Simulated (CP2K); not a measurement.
# GFN2-xTB run of CSO2F3 (SMILES O=[S](=O)C(F)(F)F)

Aim: the vertical electron affinity of CSO2F3 at GFN2-xTB, from 2 runs. 

The results are computed with CP2K 2026.2.

3 further runs of the same task are left out: 3 set aside as unsound or not needed.

### Step 1. Starting point

CSO2F3 has 7 atoms, charge 0, and is taken as a doublet. SMILES: `O=[S](=O)C(F)(F)F`. The shape is that of a GFN2-xTB optimisation.

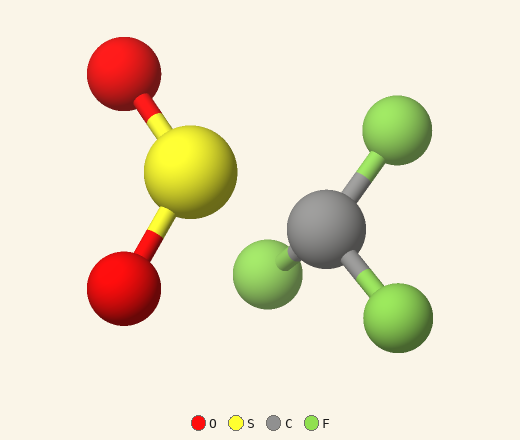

Viewed from a chosen angle; oxygen red, sulfur yellow, carbon grey, fluorine green.

### Step 2. The energy at GFN2-xTB

File molecule.xyz:

```xyz
7

O      1.224350    -1.223780     1.129300
S      0.391070    -1.229250    -0.044490
O     -0.899440    -1.860600     0.044540
C     -0.103670     0.771330    -0.248950
F     -0.846600     0.919540    -1.333260
F     -0.773170     1.144960     0.821890
F      1.007460     1.477800    -0.369030
```

File job.inp:

```
&GLOBAL
    PROJECT_NAME job
    RUN_TYPE ENERGY
    PRINT_LEVEL MEDIUM
&END GLOBAL

&FORCE_EVAL
    METHOD QUICKSTEP
    &DFT
        MULTIPLICITY 2
        UKS T
        &QS
            METHOD XTB
            EPS_DEFAULT 1.0E-10
            &XTB
                GFN_TYPE TBLITE
                &TBLITE
                    METHOD GFN2
                &END TBLITE
                CHECK_ATOMIC_CHARGES F
            &END XTB
        &END QS
        &POISSON
            PERIODIC NONE
            POISSON_SOLVER ANALYTIC
        &END POISSON
        &SCF
            SCF_GUESS ATOMIC
            EPS_SCF 1.0E-06
            MAX_SCF 150
            ADDED_MOS 8
            &DIAGONALIZATION
                ALGORITHM STANDARD
            &END DIAGONALIZATION
            &MIXING
                METHOD DIRECT_P_MIXING
                ALPHA 0.4
            &END MIXING
        &END SCF
        &PRINT
            &MOMENTS
                PERIODIC F
                REFERENCE COM
                MAX_MOMENT 1
            &END MOMENTS
            &MO ON
                ENERGIES T
                OCCUPATION_NUMBERS T
                NDIGITS 6
                &EACH
                    QS_SCF 0
                &END EACH
                ADD_LAST NUMERIC
            &END MO
            &HIRSHFELD OFF
            &END HIRSHFELD
        &END PRINT
    &END DFT
    &SUBSYS
        &CELL
            ABC 10.1 11.3 10.5
            PERIODIC NONE
        &END CELL
        &TOPOLOGY
            COORD_FILE_NAME molecule.xyz
            COORD_FILE_FORMAT XYZ
            &CENTER_COORDINATES
            &END CENTER_COORDINATES
        &END TOPOLOGY
    &END SUBSYS
&END FORCE_EVAL
```

On the command line:

```sh
$ OMP_NUM_THREADS=1 cp2k.psmp -i job.inp -o job.out
```

The program printed:

```text
CP2K| version string:                                       CP2K version 2026.2
[...]
 GLOBAL| Method name                                                        CP2K
[...]
 GLOBAL| Run type                                                         ENERGY
[...]
                             - Atoms:                                          7
[...]
                             - Spherical basis functions:                     33
[...]
 Number of electrons:                                                         22
[...]
  *** SCF run converged in    15 steps ***
[...]
  Fermi energy:                                                -0.43709181960772
[...]
 TB_DIPOLE| Moment [Debye]          1.19673222       0.23570548      -2.47641730
 TB_DIPOLE| Derivative [a.u.]       0.00000000       0.00000000       0.00000000
[...]
 ENERGY| Total FORCE_EVAL ( QS ) energy [hartree]            -27.641813070175580
[...]
```

Wall time 0.88 s (1 thread of Intel Xeon 6975P-C (Granite Rapids), shared host); peak memory 0.19 GiB.

### Step 3. The singlet anion

molecule.xyz is that of step 2.

File molecule.inp:

```
&GLOBAL
  PROJECT molecule
  RUN_TYPE ENERGY
  PRINT_LEVEL MEDIUM
&END

&FORCE_EVAL
  METHOD Quickstep
  &DFT
    CHARGE -1
    MULTIPLICITY 1
    &QS
      METHOD XTB
      EPS_DEFAULT 1.0E-10
      &XTB
        GFN_TYPE TBLITE
        &TBLITE
          METHOD GFN2
        &END
        CHECK_ATOMIC_CHARGES F
      &END
    &END
    &POISSON
      PERIODIC NONE
      POISSON_SOLVER ANALYTIC
    &END
    &SCF
      SCF_GUESS ATOMIC
      EPS_SCF 1.0E-06
      MAX_SCF 150
      ADDED_MOS 2
      &DIAGONALIZATION
        ALGORITHM STANDARD
      &END
      &MIXING
        METHOD DIRECT_P_MIXING
        ALPHA 0.4
      &END
      &SMEAR ON
        METHOD FERMI_DIRAC
        ELECTRONIC_TEMPERATURE [K] 300
      &END
    &END
    &PRINT
      &MOMENTS
        PERIODIC F
        REFERENCE COM
        MAX_MOMENT 1
      &END
      &MO ON
        ENERGIES T
        OCCUPATION_NUMBERS T
        NDIGITS 6
        &EACH
          QS_SCF 0
        &END
        ADD_LAST NUMERIC
      &END
      &HIRSHFELD OFF
      &END
    &END
  &END
  &SUBSYS
    &CELL
      ABC [angstrom] 10.1 11.3 10.5
      PERIODIC NONE
    &END
    &TOPOLOGY
      COORD_FILE_NAME molecule.xyz
      COORD_FILE_FORMAT XYZ
      &CENTER_COORDINATES
      &END
    &END
  &END
&END
```

On the command line:

```sh
$ OMP_NUM_THREADS=1 cp2k.psmp molecule.inp > molecule.out
```

The program printed:

```text
CP2K| version string:                                       CP2K version 2026.2
[...]
 GLOBAL| Method name                                                        CP2K
[...]
 GLOBAL| Run type                                                         ENERGY
[...]
                             - Atoms:                                          7
[...]
                             - Spherical basis functions:                     33
[...]
 Number of electrons:                                                         44
[...]
  *** SCF run converged in    13 steps ***
[...]
  Fermi energy:                                                -0.04931330685363
[...]
 TB_DIPOLE| Moment [Debye]          0.65184291       2.37005833      -2.66314184
 TB_DIPOLE| Derivative [a.u.]       0.00000000       0.00000000       0.00000000
[...]
 ENERGY| Total FORCE_EVAL ( QS ) energy [hartree]            -27.953673028422632
[...]
```

Run time: 0.9 s. Hardware: 1 thread of Intel Xeon 6975P-C (Granite Rapids), shared host; peak memory 0.18 GiB.

### Step 4. Results

Level: GFN2-xTB.

| quantity | value |
| --- | --- |
| doublet CSO2F3: total energy | -27.64181 Eh |
| doublet CSO2F3: dipole moment (from atomic charges alone) | 2.76 D |
| doublet CSO2F3: HOMO energy (highest over α and β) | -12.01 eV |
| doublet CSO2F3: LUMO energy (lowest over α and β) | -11.78 eV |
| singlet anion: total energy | -27.95367 Eh |
| singlet anion: HOMO energy | -5.18 eV |
| singlet anion: LUMO energy | -0.46 eV |
| singlet anion: HOMO–LUMO gap | 4.71 eV |
| vertical electron affinity (to the singlet anion) | 8.486 eV |

In words: At fixed nuclei the extra electron is bound by 8.49 eV (196 kcal/mol). A minimal valence basis can't be trusted even for the sign of an electron affinity. No empirical shift is applied, and without it xTB methods put this difference several eV too high. The dipole (doublet CSO2F3) comes from point charges on the atoms alone, without atomic dipoles, so it is partial.
